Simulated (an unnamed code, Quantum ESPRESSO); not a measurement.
# germanene, 1 layer: capacitance across a vacuum gap, part 2 of 4

How does the Fermi level of germanene, 1 layer move as charge is added against a counter-electrode?

Quantum ESPRESSO 7.5; plane-wave DFT, PBE, GBRV ultrasoft pseudopotentials; geometry by the unnamed code with PAW datasets.

So far: Starting point; Relaxation with the unnamed code.

**3. Self-consistent run: charge -0.0428 e**

ESM with bc3 puts vacuum below and a metal electrode at the cell's upper end, z = c/2, which holds the counter charge and sets the zero of potential. tot_charge counts missing electrons, so a negative value adds electrons. The energies and forces that the log prints for charged cells are not used here.

Level of this step: plane-wave DFT, PBE, GBRV ultrasoft pseudopotentials (Quantum ESPRESSO 7.5).

q0.in

```
&control
  prefix = 'q0'
  outdir = './out'
  pseudo_dir = './pseudo'
  calculation = 'scf'
  tprnfor = .true.
/
&system
  ibrav = 0
  nat = 2
  ntyp = 1
  ecutwfc = 40
  ecutrho = 200
  occupations = 'smearing'
  smearing = 'fd'
  degauss = 0.004
  assume_isolated = 'esm'
  esm_bc = 'bc3'
  tot_charge = -0.0428
/
&electrons
  conv_thr = 1e-08
  mixing_beta = 0.4
  electron_maxstep = 120
  mixing_mode = 'local-TF'
/
ATOMIC_SPECIES
  Ge  72.6300  ge_pbe_v1.4.uspp.F.UPF
CELL_PARAMETERS angstrom
  4.04287452510775 -0.00000000000000 -0.00000000000000
  -2.02143726255388 3.50123204305626 -0.00000000000000
  -0.00000000000000 -0.00000000000000 16.69000000000000
ATOMIC_POSITIONS crystal
  Ge  0.666666666667 0.333333333333 0.039589005395
  Ge  0.333333333333 0.666666666667 0.080243229477
K_POINTS automatic
  54 54 1 0 0 0
```

Run with:

```
OMP_NUM_THREADS=1 mpirun -n 8 pw.x -nk 8 -in q0.in > q0.out
```

What it wrote:

```text
Program PWSCF v.7.5 starts
[citation notice left out]

     Parallel version (MPI & OpenMP), running on       8 processor cores
     Number of MPI processes:                 8
     Threads/MPI process:                     1

     MPI processes distributed on     1 nodes
[...]
Current dimensions of program PWSCF are:
     Max number of different atomic species (ntypx) = 10
     Max number of k-points (npk) =  40000
     Max angular momentum in pseudopotentials (lmaxx) =  4
     Message from routine setup:
     using ibrav=0 with symmetry is DISCOURAGED, use correct ibrav instead

     K-points division:     npool     =       8
     Subspace diagonalization in iterative solution of the eigenvalue problem:
     a serial algorithm will be used

     G-vector sticks info
     --------------------
     sticks:   dense  smooth     PW     G-vecs:    dense   smooth      PW
     Sum         805     649    199                76041    54655    8775

     Using Slab Decomposition

     bravais-lattice index     =            0
     lattice parameter (alat)  =       7.6399  a.u.
     unit-cell volume          =    1594.2782 (a.u.)^3
     number of atoms/cell      =            2
     number of atomic types    =            1
     number of electrons       =        28.04
     number of Kohn-Sham states=           18
     kinetic-energy cutoff     =      40.0000  Ry
     charge density cutoff     =     200.0000  Ry
     scf convergence threshold =      1.0E-08
     mixing beta               =       0.4000
     number of iterations used =            8  local-TF  mixing
     Exchange-correlation=  SLA  PW   PBX  PBC
                           (   1   4   3   4   0   0   0)

     Effective Screening Medium Method
     =================================
     Boundary Conditions: Vacuum-Slab-Metal
     total charge in unit cell        =  -0.0428
     grid points for fit at edges     =        4

     celldm(1)=   7.639926  celldm(2)=   0.000000  celldm(3)=   0.000000
     celldm(4)=   0.000000  celldm(5)=   0.000000  celldm(6)=   0.000000

     crystal axes: (cart. coord. in units of alat)
               a(1) = (   1.000000  -0.000000  -0.000000 )
               a(2) = (  -0.500000   0.866025  -0.000000 )
               a(3) = (  -0.000000  -0.000000   4.128251 )

     reciprocal axes: (cart. coord. in units 2 pi/alat)
               b(1) = (  1.000000  0.577350  0.000000 )
               b(2) = (  0.000000  1.154701  0.000000 )
               b(3) = (  0.000000  0.000000  0.242233 )

     PseudoPot. # 1 for Ge read from file:
     ./pseudo/ge_pbe_v1.4.uspp.F.UPF
     Pseudo is Ultrasoft + core correction, Zval = 14.0
     Generated by new atomic code, or converted to UPF format
     Using radial grid of  873 points,  6 beta functions with:
                l(1) =   0
                l(2) =   0
                l(3) =   1
                l(4) =   1
                l(5) =   2
                l(6) =   2
     Q(r) pseudized with  8 coefficients,  rinner =    1.400   1.400   1.400
                                                       1.400   1.400

     atomic species   valence    mass     pseudopotential
     Ge               14.00    72.63000     Ge( 1.00)

      6 Sym. Ops. (no inversion) found

   Cartesian axes

     site n.     atom                  positions (alat units)
         1        Ge     tau(   1) = (   0.5000000   0.2886751   0.1634333  )
         2        Ge     tau(   2) = (  -0.0000000   0.5773503   0.3312642  )

     number of k points=   271  Fermi-Dirac smearing, width (Ry)=  0.0040

     Number of k-points >= 100: set verbosity='high' to print them.

     Dense  grid:    76041 G-vectors     FFT dimensions: (  36,  36, 144)

     Smooth grid:    54655 G-vectors     FFT dimensions: (  32,  32, 128)

     Initial potential from superposition of free atoms

     starting charge      27.9983, renormalised to      28.0428

     negative rho (up, down):  2.819E-04 0.000E+00
     Starting wfcs are   18 randomized atomic wfcs

     Self-consistent Calculation

     iteration #  1     ecut=    40.00 Ry     beta= 0.40
     Davidson diagonalization with overlap
     ethr =  1.00E-02,  avg # of iterations =  7.0

     Threshold (ethr) on eigenvalues was too large:
     Diagonalizing with lowered threshold

     Davidson diagonalization with overlap
     c_bands:  1 eigenvalues not converged
     c_bands:  1 eigenvalues not converged
     c_bands:  1 eigenvalues not converged
     c_bands:  1 eigenvalues not converged
     c_bands:  1 eigenvalues not converged
     c_bands:  1 eigenvalues not converged
     c_bands:  1 eigenvalues not converged
     c_bands:  1 eigenvalues not converged
     c_bands:  1 eigenvalues not converged
     c_bands:  1 eigenvalues not converged
     c_bands:  1 eigenvalues not converged
     c_bands:  1 eigenvalues not converged
     c_bands:  1 eigenvalues not converged
     c_bands:  1 eigenvalues not converged
     c_bands:  1 eigenvalues not converged
     c_bands:  1 eigenvalues not converged
     c_bands:  1 eigenvalues not converged
     c_bands:  1 eigenvalues not converged
     c_bands:  1 eigenvalues not converged
     c_bands:  2 eigenvalues not converged
     c_bands:  1 eigenvalues not converged
     c_bands:  1 eigenvalues not converged
     c_bands:  1 eigenvalues not converged
     c_bands:  1 eigenvalues not converged
     c_bands:  1 eigenvalues not converged
     c_bands:  1 eigenvalues not converged
     c_bands:  1 eigenvalues not converged
     c_bands:  1 eigenvalues not converged
     c_bands:  1 eigenvalues not converged
     c_bands:  1 eigenvalues not converged
     ethr =  8.88E-05,  avg # of iterations = 19.2

     negative rho (up, down):  1.355E-06 0.000E+00

     total energy              =    -427.24423469 Ry
     estimated scf accuracy    <       0.04252711 Ry

     iteration #  2     ecut=    40.00 Ry     beta= 0.40
[...]
c_bands:  2 eigenvalues not converged
     c_bands:  2 eigenvalues not converged
     c_bands:  2 eigenvalues not converged
[...]
negative rho (up, down):  9.039E-07 0.000E+00

[...]
total energy              =    -427.23692742 Ry
     estimated scf accuracy    <       0.02403977 Ry

     iteration #  3     ecut=    40.00 Ry     beta= 0.40
[...]
c_bands:  2 eigenvalues not converged
     c_bands:  2 eigenvalues not converged
     c_bands:  2 eigenvalues not converged
     c_bands:  2 eigenvalues not converged
     c_bands:  2 eigenvalues not converged
     c_bands:  2 eigenvalues not converged
     c_bands:  2 eigenvalues not converged
     c_bands:  3 eigenvalues not converged
     c_bands:  2 eigenvalues not converged
     c_bands:  3 eigenvalues not converged
     c_bands:  3 eigenvalues not converged
     c_bands:  3 eigenvalues not converged
     c_bands:  3 eigenvalues not converged
[...]
total energy              =    -427.23963810 Ry
     estimated scf accuracy    <       0.00104272 Ry

     iteration #  5     ecut=    40.00 Ry     beta= 0.40
[...]
c_bands:  2 eigenvalues not converged
     c_bands:  1 eigenvalues not converged
     c_bands:  1 eigenvalues not converged
     c_bands:  1 eigenvalues not converged
     c_bands:  1 eigenvalues not converged
     c_bands:  1 eigenvalues not converged
     c_bands:  1 eigenvalues not converged
     c_bands:  3 eigenvalues not converged
     c_bands:  2 eigenvalues not converged
     c_bands:  2 eigenvalues not converged
     c_bands:  3 eigenvalues not converged
     c_bands:  3 eigenvalues not converged
     c_bands:  2 eigenvalues not converged
     c_bands:  2 eigenvalues not converged
     c_bands:  1 eigenvalues not converged
     c_bands:  1 eigenvalues not converged
     c_bands:  1 eigenvalues not converged
     c_bands:  1 eigenvalues not converged
     c_bands:  1 eigenvalues not converged
     c_bands:  2 eigenvalues not converged
     c_bands:  2 eigenvalues not converged
     c_bands:  1 eigenvalues not converged
     c_bands:  1 eigenvalues not converged
     c_bands:  1 eigenvalues not converged
     c_bands:  1 eigenvalues not converged
     c_bands:  1 eigenvalues not converged
     c_bands:  1 eigenvalues not converged
     c_bands:  2 eigenvalues not converged
[...]
total energy              =    -427.23926165 Ry
     estimated scf accuracy    <       0.00071297 Ry

     iteration #  6     ecut=    40.00 Ry     beta= 0.40
[...]
c_bands:  1 eigenvalues not converged
     c_bands:  1 eigenvalues not converged
     c_bands:  1 eigenvalues not converged
     c_bands:  1 eigenvalues not converged
     c_bands:  2 eigenvalues not converged
     c_bands:  1 eigenvalues not converged
     c_bands:  1 eigenvalues not converged
     c_bands:  1 eigenvalues not converged
     c_bands:  1 eigenvalues not converged
     c_bands:  1 eigenvalues not converged
     c_bands:  1 eigenvalues not converged
     c_bands:  1 eigenvalues not converged
     c_bands:  1 eigenvalues not converged
     c_bands:  1 eigenvalues not converged
[...]
total energy              =    -427.23939183 Ry
     estimated scf accuracy    <       0.00029260 Ry

     iteration #  7     ecut=    40.00 Ry     beta= 0.40
[...]
c_bands:  1 eigenvalues not converged
     c_bands:  1 eigenvalues not converged
[...]
negative rho (up, down):  3.899E-07 0.000E+00

[...]
total energy              =    -427.23936784 Ry
     estimated scf accuracy    <       0.00018380 Ry

     iteration #  8     ecut=    40.00 Ry     beta= 0.40
[...]
c_bands:  1 eigenvalues not converged
     c_bands:  1 eigenvalues not converged
     c_bands:  1 eigenvalues not converged
[...]
negative rho (up, down):  1.421E-03 0.000E+00

[...]
total energy              =    -427.23956546 Ry
     estimated scf accuracy    <       0.00008723 Ry

     iteration #  9     ecut=    40.00 Ry     beta= 0.40
[...]
c_bands:  1 eigenvalues not converged
[...]
negative rho (up, down):  9.222E-04 0.000E+00

[...]
total energy              =    -427.23969376 Ry
     estimated scf accuracy    <       0.00002738 Ry

     iteration # 10     ecut=    40.00 Ry     beta= 0.40
[...]
c_bands:  1 eigenvalues not converged
[...]
negative rho (up, down):  4.568E-04 0.000E+00

[...]
total energy              =    -427.23969178 Ry
     estimated scf accuracy    <       0.00001850 Ry

     iteration # 11     ecut=    40.00 Ry     beta= 0.40
[...]
c_bands:  1 eigenvalues not converged
     c_bands:  1 eigenvalues not converged
     c_bands:  1 eigenvalues not converged
     c_bands:  1 eigenvalues not converged
[...]
negative rho (up, down):  1.350E-04 0.000E+00

[...]
total energy              =    -427.23957208 Ry
     estimated scf accuracy    <       0.00000283 Ry

     iteration # 12     ecut=    40.00 Ry     beta= 0.40
[...]
c_bands:  1 eigenvalues not converged
[...]
negative rho (up, down):  7.873E-05 0.000E+00

[...]
total energy              =    -427.23950128 Ry
     estimated scf accuracy    <       0.00000229 Ry

     iteration # 13     ecut=    40.00 Ry     beta= 0.40
[...]
negative rho (up, down):  2.364E-05 0.000E+00

[...]
total energy              =    -427.23946966 Ry
     estimated scf accuracy    <       0.00000132 Ry

     iteration # 14     ecut=    40.00 Ry     beta= 0.40
[...]
negative rho (up, down):  4.780E-05 0.000E+00

[...]
total energy              =    -427.23948924 Ry
     estimated scf accuracy    <       0.00000013 Ry

     iteration # 15     ecut=    40.00 Ry     beta= 0.40
[...]
negative rho (up, down):  5.138E-05 0.000E+00

[...]
total energy              =    -427.23949345 Ry
     estimated scf accuracy    <       0.00000005 Ry

     iteration # 16     ecut=    40.00 Ry     beta= 0.40
[...]
negative rho (up, down):  4.621E-05 0.000E+00

[...]
total energy              =    -427.23948099 Ry
     estimated scf accuracy    <       0.00000001 Ry

     iteration # 17     ecut=    40.00 Ry     beta= 0.40
[...]
negative rho (up, down):  5.456E-05 0.000E+00

[...]
End of self-consistent calculation

     Number of k-points >= 100: set verbosity='high' to print the bands.

     the Fermi energy is    -1.1475 ev

!    total energy              =    -427.23947907 Ry
     estimated scf accuracy    <          5.0E-09 Ry
     smearing contrib. (-TS)   =      -0.00020610 Ry
     internal energy E=F+TS    =    -427.23927297 Ry

     The total energy is F=E-TS. E is the sum of the following terms:
     one-electron contribution =   -5441.66408340 Ry
     hartree contribution      =    2736.98745070 Ry
     xc contribution           =    -116.47248095 Ry
     ewald contribution        =    2393.90984068 Ry

     convergence has been achieved in  17 iterations

     negative rho (up, down):  5.456E-05 0.000E+00

     Forces acting on atoms (cartesian axes, Ry/au):

     atom    1 type  1   force =    -0.00000000   -0.00000000   -0.00022619
     atom    2 type  1   force =     0.00000000    0.00000000    0.00101178

     Total force =     0.001037     Total SCF correction =     0.000365
     SCF correction compared to forces is large: reduce conv_thr to get better values

[...]
=------------------------------------------------------------------------------=
   JOB DONE.
=------------------------------------------------------------------------------=
[...]
```

Read from the output:

| Property | Result |
| --- | --- |
| Fermi energy | -1.147 eV |
| vacuum line at the lower end of the cell, over the Fermi level | 4.202 eV |
| slope of the potential above | -0.5478 eV/Å |
| vacuum line at the upper end of the cell, over the Fermi level | 1.147 eV |

Electrostatic potential energy of an electron; zero at the Fermi level. Potential energy, planar mean against z:

| z (Å) | potential energy, planar mean (eV) |
| --- | --- |
| -8 | 4.20 |
| -7 | 4.20 |
| -6 | 4.20 |
| -5 | 4.20 |
| -4 | 4.20 |
| -3 | 4.20 |
| -2 | 4.18 |
| -1 | 3.80 |
| 0 | -1.41 |
| 1 | -11.3 |
| 2 | -1.45 |
| 3 | 3.57 |
| 4 | 3.48 |
| 5 | 2.97 |
| 6 | 2.43 |
| 7 | 1.88 |
| 8 | 1.34 |

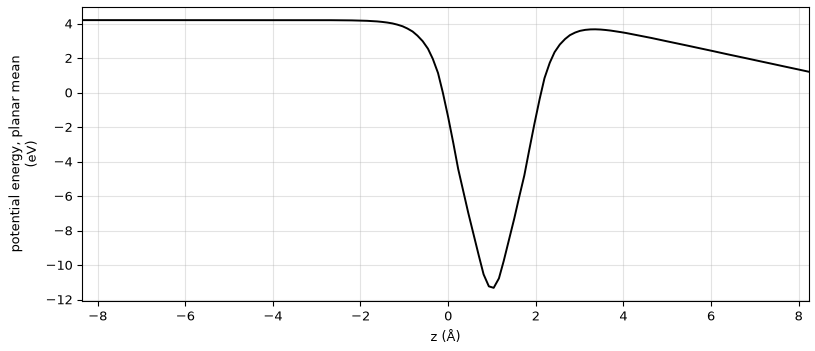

Potential energy, planar mean, plotted against z.

The run needed 17 iterations to bring the estimated error under 1e-08 Ry.

Inside the slab this potential holds the local part of the pseudopotentials, which can be repulsive at the nuclei; only its value in the vacuum has a meaning of its own.

Gauss's law asks for a slope of 180.95 q/A = -0.547 eV/Å in the gap; the run gives -0.548.

**4. SCF with pw.x: charge -0.0214 e**

The charge is stepped; where the run before has converged, its density is the start.

q1.in is the input of step 3 with these lines changed:

```diff
@@ -1,3 +1,3 @@
 &control
-  prefix = 'q0'
+  prefix = 'q1'
   outdir = './out'
@@ -18,3 +18,3 @@
   esm_bc = 'bc3'
-  tot_charge = -0.0428
+  tot_charge = -0.0214
 /
@@ -25,2 +25,3 @@
   mixing_mode = 'local-TF'
+  startingpot = 'file'
 /
```

Run with:

```
cp -r out/q0.save out/q1.save
OMP_NUM_THREADS=1 mpirun -n 8 pw.x -nk 8 -in q1.in > q1.out
```

What it wrote:

```text
[banner, memory and clock lines left out]
Program PWSCF v.7.5 starts
[...]
Message from routine setup:
[...]
number of electrons       =        28.02
     number of Kohn-Sham states=           18
     kinetic-energy cutoff     =      40.0000  Ry
     charge density cutoff     =     200.0000  Ry
[...]
number of k points=   271  Fermi-Dirac smearing, width (Ry)=  0.0040
[...]
Dense  grid:    76041 G-vectors     FFT dimensions: (  36,  36, 144)
[...]
The initial density is read from file :
[...]
negative rho (up, down):  5.452E-05 0.000E+00
     Starting wfcs are   18 randomized atomic wfcs
[...]
negative rho (up, down):  1.044E-04 0.000E+00
[...]
estimated scf accuracy    <       0.00390364 Ry
[...]
negative rho (up, down):  2.161E-04 0.000E+00
[...]
estimated scf accuracy    <       0.00194532 Ry
[...]
negative rho (up, down):  1.236E-05 0.000E+00
[...]
estimated scf accuracy    <       0.00018580 Ry
[...]
negative rho (up, down):  7.538E-06 0.000E+00
[...]
estimated scf accuracy    <       0.00010211 Ry
[...]
negative rho (up, down):  5.548E-07 0.000E+00
[...]
estimated scf accuracy    <       0.00007992 Ry
[...]
negative rho (up, down):  3.851E-07 0.000E+00
[...]
estimated scf accuracy    <       0.00002245 Ry
[...]
negative rho (up, down):  4.005E-07 0.000E+00
[...]
estimated scf accuracy    <       0.00001443 Ry
[...]
negative rho (up, down):  7.617E-06 0.000E+00
[...]
estimated scf accuracy    <       0.00001325 Ry
[...]
negative rho (up, down):  3.775E-05 0.000E+00
[...]
estimated scf accuracy    <       0.00000074 Ry
[...]
negative rho (up, down):  1.133E-05 0.000E+00
[...]
estimated scf accuracy    <       0.00000057 Ry
[...]
negative rho (up, down):  3.601E-05 0.000E+00
[...]
estimated scf accuracy    <       0.00000027 Ry
[...]
negative rho (up, down):  5.164E-05 0.000E+00
[...]
estimated scf accuracy    <       0.00000042 Ry
[...]
negative rho (up, down):  5.137E-05 0.000E+00
[...]
estimated scf accuracy    <       0.00000002 Ry
[...]
negative rho (up, down):  5.106E-05 0.000E+00
[...]
estimated scf accuracy    <       0.00000001 Ry
[...]
negative rho (up, down):  5.809E-05 0.000E+00
[...]
the Fermi energy is    -2.7439 ev
!    total energy              =    -427.23642423 Ry
     estimated scf accuracy    <          8.6E-09 Ry
     smearing contrib. (-TS)   =      -0.00013187 Ry
     internal energy E=F+TS    =    -427.23629236 Ry
[...]
one-electron contribution =   -5438.52523206 Ry
     hartree contribution      =    2733.84212542 Ry
     xc contribution           =    -116.46302641 Ry
     ewald contribution        =    2393.90984068 Ry
     convergence has been achieved in  15 iterations
     negative rho (up, down):  5.809E-05 0.000E+00
[...]
Total force =     0.000527     Total SCF correction =     0.000851
[...]
```

Read from the output:

* Fermi energy: -2.744 eV
* vacuum line at the lower end of the cell, over the Fermi level: 4.278 eV
* slope of the potential above: -0.2739 eV/Å
* vacuum line at the upper end of the cell, over the Fermi level: 2.744 eV

The electrode's potential over the Fermi level goes from 1.147 to 2.744 eV, the far face's from 4.202 to 4.278 eV.

[end of part 2 of 4]

[Logs are printed without paths, hosts, clocks, repeated set-up lines and the standing remarks that a program may print on its own settings, such as how far it seeks lower states.]

[Hosts, paths, dates, database ids (printed as entryN), source tags and the programs' standing remarks are cut or masked in the printed files.]

[Maps of the electrostatic potential energy from the unnamed code leave out the sawtooth potential of an applied field or a dipole correction, so their vacuum need not be flat; planar profiles and work functions include it.]
